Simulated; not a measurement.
# Run report: TaSi, geometry relaxation (part 1 of 2)

The run: geometry relaxation of TaSi (2 atoms in the cell). Method and program: DFT, PBE, PAW with the program's default frozen-core files, scalar-relativistic, no spin polarisation.

The structure was built on a prototype by a generator; it need not be a known phase. It belongs to a series of runs on one base structure; here: cell relaxed at zero pressure.

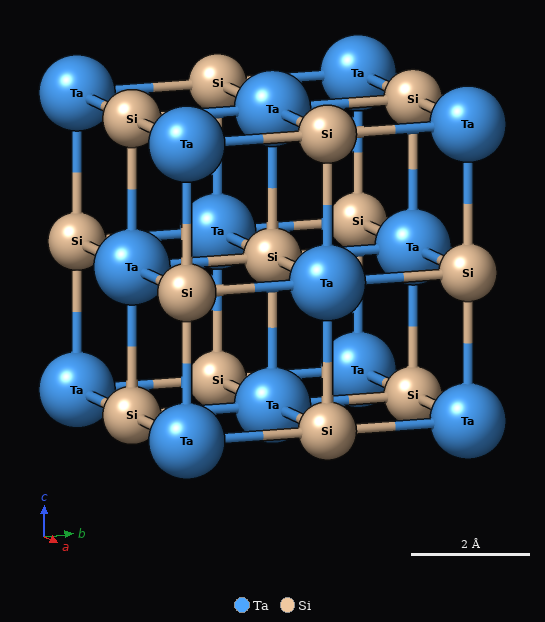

Fig. 1: The starting structure (ball-and-stick view of the cell 4 times as large as that of the calculation, set on its symmetry axes, seen slightly off an axis). An atom can appear more than once, as a periodic image. Near neighbours in the periodic cell (some may lie outside the picture): Ta has 6 Si at 2.57 Å; Si has 6 Ta at 2.57 Å.

## Key numbers

```csv
quantity,value
outcome,converged
space group (tolerance 0.01 Å),Fm-3m (225)
electrons treated,17
free energy,−10568.1662 eV
Fermi energy,14.509 eV
pressure,0.00 GPa
final volume,34.14 Å³
largest force (length of the vector) at the end,under 0.001 eV/Å
final cell,"a = 3.641 Å, b = 3.641 Å, c = 3.641 Å, α = 60.00°, β = 60.00°, γ = 60.00°"
hardware,"1 thread of Arm Neoverse V1, 112 GiB of memory available, shared host"
wall time,11 s
peak memory,0.34 GiB
```

## Remarks

Spin–orbit coupling is left out, which matters for Ta.

## The input
```yaml
crystal:
  lattice:
    - [0.0, 2.5705160848, 2.5705160848]
    - [2.5705160848, 0.0, 2.5705160848]
    - [2.5705160848, 2.5705160848, 0.0]
  atoms:
    - { symbol: Ta, position: [0.0, 0.0, 0.0] }
    - { symbol: Si, position: [0.5, 0.5, 0.5] }
kpoints:
  mp_grid: { grid: [14, 14, 14] }
scf:
  occupations: { method: fermi_dirac, width: 0.05 }
hamiltonian:
  xc: pbe
  pseudopotentials: { kind: paw }
output:
  forces: true
  stress: true
  write_density: true
  write_potential: true
  elf: true
  volumetric_format: npy
relax:
  f_tol: 0.005
  max_steps: 40
  cell: {}
```

Run as:
```bash
dft run input.yaml --threads 1 --pin off --max-ram 2048MiB --backend cpu --events-out ev --progress --plain --runs-dir out
```

## Log
```
Engine: dft, aarch64-unknown-linux-gnu
Pseudopotentials: kind: paw
Pseudopotential: Ta, paw, valence charge 13, recommended cutoff 420 eV (normal), Ta.paw
Pseudopotential: Si, paw, valence charge 4, recommended cutoff 420 eV (normal), Si.paw
Functional definition: PBE
  parameter kappa = 0.804
  parameter beta = 0.06672455060314922
  exchange = pbe_x(kappa = kappa, mu = beta*pi^2/3)
  correlation = pbe_c(beta = beta)
Crystal: 2 atoms, lattice volume = 33.970 Å³
Basis set: ecut = 420 eV, 645 PW (Γ), exchange–correlation on 50×50×50 points (8 copies of the dense FFT grid, shifted against one another)
Bands: 13, of which v1, the nominal top of the filled ones, is band 9 counted from 1 (8 counted from 0)
Symmetry: 48 space group operations
Space group: Fm-3m (ITA 225), of the structure as read, at distance tolerance 3.2e-5 Å
k-points: 104 of 2744
Non-local potential: Ta, projectors of the file, l = 0: 3, l = 1: 2, l = 2: 2, l = 3: 1
Non-local potential: Si, projectors of the file, l = 0: 2, l = 1: 2, l = 2: 2
PAW form: soft (Blöchl's): semilocal exchange-correlation on the pseudo side does not see the compensation charge
PAW one-centre angular grid: Ta, 590 points (default); XC on 64 Gauss nodes
PAW one-centre angular grid: Si, 110 points (default); XC on 64 Gauss nodes
Initial density: superposition of atomic densities (neutral atoms: chi_scale 0, normalization atom), corrected by the library's trained network
Initial wavefunctions: pseudopotential atomic-orbital guess
Functional: x = pbe(κ = 0.804, μ = 0.2195149727645171), c = pbe(β = 0.06672455060314922)
SCF iter   1: F=—  HF=-10568.179168 eV  |F-HF|=—  |Δ(HF+E_count)|=         —  Δρ=8.72e-3  dr2=4.65e-2  ethr=1.77e-3  ⟨swp⟩=5.1  Hψ=8015  notcnv=0
preconditioner: auto → none  [metal: Δε(μ)=0.069 eV  Ē_g=7.284 eV  σ=0.050 eV  W_gap=0.33  n_scr=8 (ndim 8)  ℏωp=19.1 eV  f_vac=0.000  D(μ)=0.91/eV (n_scr^D=8)  sad-step TF]
SCF iter   2: F=—  HF=-10568.172764 eV  |F-HF|=—  |Δ(HF+E_count)|=   6.40e-3  Δρ=6.28e-3  dr2=2.43e-2  ethr=2.74e-4  ⟨swp⟩=1.0  Hψ=2187  notcnv=0
SCF iter   3: F=—  HF=-10568.166035 eV  |F-HF|=—  |Δ(HF+E_count)|=   6.73e-3  Δρ=1.35e-3  dr2=1.13e-3  ethr=1.43e-4  ⟨swp⟩=2.3  Hψ=2176  notcnv=0
SCF iter   4: F=—  HF=-10568.165723 eV  |F-HF|=—  |Δ(HF+E_count)|=   3.11e-4  Δρ=5.03e-5  dr2=5.35e-7  ethr=6.65e-6  ⟨swp⟩=2.0  Hψ=1775  notcnv=0
SCF iter   5: F=—  HF=-10568.165736 eV  |F-HF|=—  |Δ(HF+E_count)|=   1.30e-5  Δρ=7.65e-6  dr2=1.14e-8  ethr=3.14e-9  ⟨swp⟩=2.6  Hψ=2345  notcnv=0  defer=1
SCF iter   6: F=-10568.165736 eV  HF=-10568.165736 eV  |F-HF|=1.06e-10  |Δ(HF+E_count)|=   2.90e-9  Δρ=1.63e-6  dr2=5.15e-10  ethr=6.69e-11  ⟨swp⟩=5.3  Hψ=7233  notcnv=0
SCF 1 converged in 6 iterations: F = -10568.165736 eV  dr2 = 5.15e-10
  greatest PAW one-centre occupation: 0.999 electrons in one spin orbital (limit 2), on the Ta atom at site 0 (counted from 0), in its partial waves of l = 0
relax step   1: F+E_penalty+E_count = -10568.16573625 eV  Δ(F+E_penalty+E_count) = +0.000e0 eV  max|allowed force component| = 2.301e-31 eV/Å  Δτ_max = 0.0000 Å  P = +0.838 GPa  Ω = 33.970 Å³  (6 SCF iters, dr2 threshold 1.00e-7 eV, accepted)
Crystal: 2 atoms, lattice volume = 34.243 Å³
Initial density: handed on by an earlier stage of this run
Initial wavefunctions: those handed on with the density
iter 1 solved again at ethr=1.78e-7 eV; its pass at ethr=3.10e-3 eV (dr2=3.02e-5 eV) is discarded
SCF iter   1: F=—  HF=-10568.165964 eV  |F-HF|=—  |Δ(HF+E_count)|=         —  Δρ=2.56e-4  dr2=1.73e-5  ethr=1.78e-7  ⟨swp⟩=2.8  Hψ=9015  notcnv=0
preconditioner: auto → none  [metal: Δε(μ)=0.033 eV  Ē_g=7.173 eV  σ=0.050 eV  W_gap=0.16  n_scr=8 (ndim 8)  ℏωp=19.0 eV  f_vac=0.000  D(μ)=0.98/eV (n_scr^D=8)]
SCF iter   2: F=—  HF=-10568.165972 eV  |F-HF|=—  |Δ(HF+E_count)|=   7.34e-6  Δρ=1.13e-4  dr2=2.76e-6  ethr=1.02e-7  ⟨swp⟩=2.3  Hψ=1848  notcnv=0
iter 3 did not close the SCF: its close was put off for the readings that it lacked (scf_convergence_deferred on its scf_iter line)
SCF iter   3: F=-10568.165971 eV  HF=-10568.165971 eV  |F-HF|=1.54e-8  |Δ(HF+E_count)|=   1.74e-7  Δρ=1.23e-5  dr2=2.52e-8  ethr=1.62e-8  ⟨swp⟩=2.1  Hψ=1819  notcnv=0
iter 4 did not close the SCF: its close was put off for the readings that it lacked (scf_convergence_deferred on its scf_iter line)
SCF iter   4: F=-10568.165971 eV  HF=-10568.165971 eV  |F-HF|=1.40e-10  |Δ(HF+E_count)|=   1.89e-8  Δρ=1.22e-6  dr2=4.29e-10  ethr=1.48e-10  ⟨swp⟩=2.6  Hψ=1984  notcnv=0
iter 5 did not close the SCF: its close was put off for the readings that it lacked (scf_convergence_deferred on its scf_iter line)
SCF iter   5: F=-10568.165971 eV  HF=-10568.165971 eV  |F-HF|=0.00e0  |Δ(HF+E_count)|=  7.28e-12  Δρ=1.40e-7  dr2=3.11e-12  ethr=2.52e-12  ⟨swp⟩=2.2  Hψ=1854  notcnv=0
SCF iter   6: F=-10568.165971 eV  HF=-10568.165971 eV  |F-HF|=5.46e-12  |Δ(HF+E_count)|=  3.64e-12  Δρ=1.15e-8  dr2=1.63e-14  ethr=1.00e-12  ⟨swp⟩=4.0  Hψ=5399  notcnv=0
SCF 2 converged in 6 iterations: F = -10568.165971 eV  dr2 = 1.63e-14
relax step   2: F+E_penalty+E_count = -10568.16597146 eV  Δ(F+E_penalty+E_count) = -2.352e-4 eV  max|allowed force component| = 1.742e-30 eV/Å  Δτ_max = 0.0000 Å  P = -0.469 GPa  Ω = 34.243 Å³  energy of the carried Pulay correction = -7.187e-5 eV  (6 SCF iters, dr2 threshold 2.00e-7 eV, accepted)
Crystal: 2 atoms, lattice volume = 34.144 Å³
iter 1 solved again at ethr=2.25e-8 eV; its pass at ethr=3.10e-3 eV (dr2=3.82e-6 eV) is discarded
SCF iter   1: F=—  HF=-10568.166132 eV  |F-HF|=—  |Δ(HF+E_count)|=         —  Δρ=9.16e-5  dr2=2.22e-6  ethr=2.25e-8  ⟨swp⟩=2.8  Hψ=9010  notcnv=0
preconditioner: auto → none  [metal: Δε(μ)=0.027 eV  Ē_g=7.192 eV  σ=0.050 eV  W_gap=0.13  n_scr=8 (ndim 8)  ℏωp=19.1 eV  f_vac=0.000  D(μ)=0.98/eV (n_scr^D=8)]
SCF iter   2: F=—  HF=-10568.166143 eV  |F-HF|=—  |Δ(HF+E_count)|=   1.07e-5  Δρ=4.06e-5  dr2=3.52e-7  ethr=1.31e-8  ⟨swp⟩=2.3  Hψ=1850  notcnv=0
iter 3 did not close the SCF: its close was put off for the readings that it lacked (scf_convergence_deferred on its scf_iter line)
SCF iter   3: F=-10568.166143 eV  HF=-10568.166143 eV  |F-HF|=1.89e-9  |Δ(HF+E_count)|=   2.38e-8  Δρ=4.44e-6  dr2=3.29e-9  ethr=2.07e-9  ⟨swp⟩=2.2  Hψ=1824  notcnv=0
iter 4 did not close the SCF: its close was put off for the readings that it lacked (scf_convergence_deferred on its scf_iter line)
SCF iter   4: F=-10568.166143 eV  HF=-10568.166143 eV  |F-HF|=1.27e-11  |Δ(HF+E_count)|=   2.46e-9  Δρ=4.31e-7  dr2=5.06e-11  ethr=1.94e-11  ⟨swp⟩=2.6  Hψ=2011  notcnv=0
iter 5 did not close the SCF: its close was put off for the readings that it lacked (scf_convergence_deferred on its scf_iter line)
SCF iter   5: F=-10568.166143 eV  HF=-10568.166143 eV  |F-HF|=3.64e-12  |Δ(HF+E_count)|=    0.00e0  Δρ=4.16e-8  dr2=1.81e-13  ethr=1.00e-12  ⟨swp⟩=1.3  Hψ=1448  notcnv=0
SCF iter   6: F=-10568.166143 eV  HF=-10568.166143 eV  |F-HF|=3.64e-12  |Δ(HF+E_count)|=  5.46e-12  Δρ=5.64e-9  dr2=1.22e-14  ethr=1.00e-12  ⟨swp⟩=3.8  Hψ=4967  notcnv=0
SCF 3 converged in 6 iterations: F = -10568.166143 eV  dr2 = 1.22e-14
relax step   3: F+E_penalty+E_count = -10568.16614313 eV  Δ(F+E_penalty+E_count) = -1.717e-4 eV  max|allowed force component| = 6.245e-31 eV/Å  Δτ_max = 0.0000 Å  P = -0.004 GPa  Ω = 34.144 Å³  energy of the carried Pulay correction = -4.601e-5 eV  (6 SCF iters, dr2 threshold 2.00e-7 eV, accepted)
Initial wavefunctions: pseudopotential atomic-orbital guess (no wavefunctions were taken with the density)
iter 1 solved again at ethr=5.37e-9 eV; its pass at ethr=3.10e-3 eV (dr2=9.12e-7 eV) is discarded
SCF iter   1: F=—  HF=-10568.166145 eV  |F-HF|=—  |Δ(HF+E_count)|=         —  Δρ=1.87e-4  dr2=2.48e-7  ethr=5.37e-9  ⟨swp⟩=3.2  Hψ=12173  notcnv=0
SCF iter   2: F=—  HF=-10568.166185 eV  |F-HF|=—  |Δ(HF+E_count)|=   4.03e-5  Δρ=9.35e-5  dr2=6.18e-8  ethr=1.46e-9  ⟨swp⟩=1.0  Hψ=1352  notcnv=0
SCF iter   3: F=—  HF=-10568.166195 eV  |F-HF|=—  |Δ(HF+E_count)|=   9.65e-6  Δρ=4.74e-7  dr2=8.07e-11  ethr=3.63e-10  ⟨swp⟩=1.0  Hψ=1352  notcnv=0
iter 4 did not close the SCF: its close was put off for the readings that it lacked (scf_convergence_deferred on its scf_iter line)
SCF iter   4: F=-10568.166195 eV  HF=-10568.166195 eV  |F-HF|=0.00e0  |Δ(HF+E_count)|=  1.64e-11  Δρ=1.16e-7  dr2=4.46e-12  ethr=1.00e-12  ⟨swp⟩=2.4  Hψ=1868  notcnv=0
iter 5 did not close the SCF: its close was put off for the readings that it lacked (scf_convergence_deferred on its scf_iter line)
SCF iter   5: F=-10568.166195 eV  HF=-10568.166195 eV  |F-HF|=3.64e-12  |Δ(HF+E_count)|=  1.82e-12  Δρ=1.17e-8  dr2=2.02e-14  ethr=1.00e-12  ⟨swp⟩=1.0  Hψ=1352  notcnv=0
iter 6 did not close the SCF: its close was put off for the readings that it lacked (scf_convergence_deferred on its scf_iter line)
SCF iter   6: F=-10568.166195 eV  HF=-10568.166195 eV  |F-HF|=3.64e-12  |Δ(HF+E_count)|=  3.64e-12  Δρ=2.25e-9  dr2=2.58e-15  ethr=1.00e-12  ⟨swp⟩=1.0  Hψ=1352  notcnv=0
iter 7 did not close the SCF: its close was put off for the readings that it lacked (scf_convergence_deferred on its scf_iter line)
SCF iter   7: F=-10568.166195 eV  HF=-10568.166195 eV  |F-HF|=1.82e-12  |Δ(HF+E_count)|=  1.82e-12  Δρ=1.37e-9  dr2=9.90e-16  ethr=1.00e-12  ⟨swp⟩=1.0  Hψ=1352  notcnv=0
SCF iter   8: F=-10568.166195 eV  HF=-10568.166195 eV  |F-HF|=1.82e-12  |Δ(HF+E_count)|=  3.64e-12  Δρ=6.72e-10  dr2=2.47e-16  ethr=1.00e-12  ⟨swp⟩=2.5  Hψ=3616  notcnv=0
SCF 4 converged in 8 iterations: F = -10568.166195 eV  dr2 = 2.47e-16
relax step   4: F+E_penalty+E_count = -10568.16619469 eV  Δ(F+E_penalty+E_count) = -5.155e-5 eV  max|allowed force component| = 3.155e-30 eV/Å  Δτ_max = 0.0000 Å  P = -0.001 GPa  Ω = 34.144 Å³  stress off target by 1.42e-3 GPa  SCF on the basis re-selected at this cell (its energy is not comparable with the rows above)  (8 SCF iters)
```

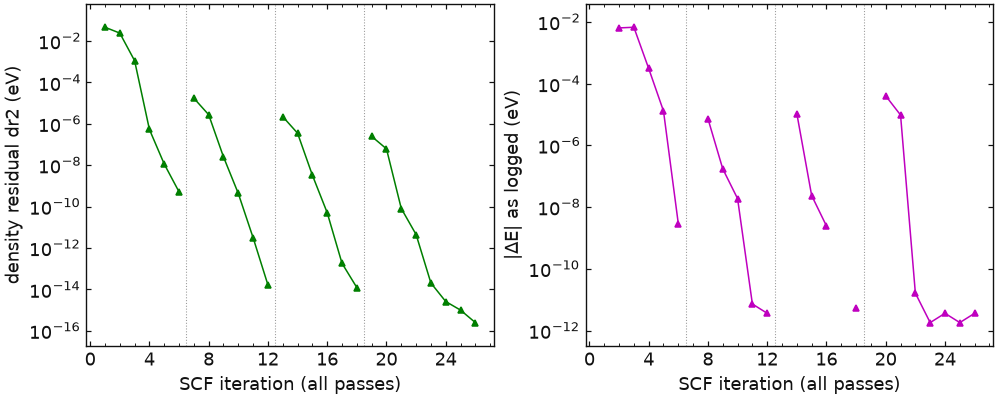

Fig. 2: Convergence of the self-consistent field: density residual dr2 and size of the energy change against the SCF iteration. The dotted lines part the SCF passes of the relaxation: geometry steps, rejected trials and re-solves on a re-selected basis. The passes take 6, 6, 6 and 8 iterations.
